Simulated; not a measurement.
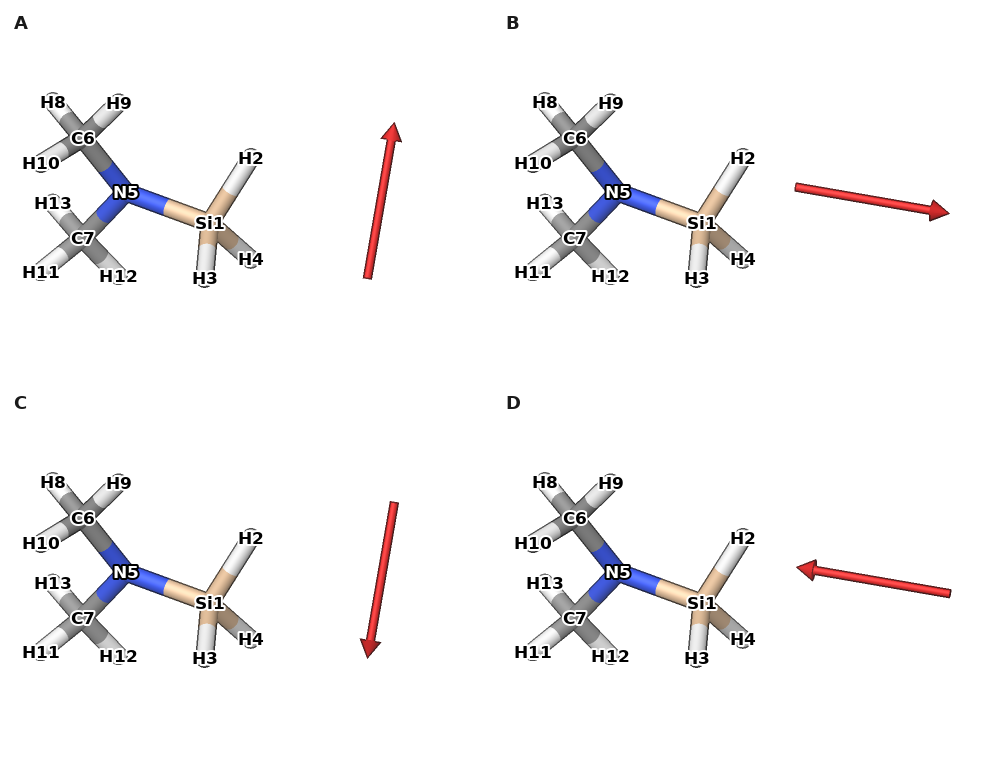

The same molecule four times, each with an arrow. Computed geometry: PBE0-D4/def2-TZVP optimisation. Method: RKS PBE0-D4/def2-TZVP.

Which arrow points along the dipole moment, from the negative to the positive end?

D. The dipole moment is 1.02 D; it points from the side of H2, H4 to the side of H8, H13 (the outermost atoms at the two ends).

Time and hardware: the PBE0-D4/def2-TZVP vibrational analysis behind this needed 33 s of wall time on one NVIDIA H100 GPU, with 4 threads of AMD EPYC 7R13. Shared host and GPU; development build.
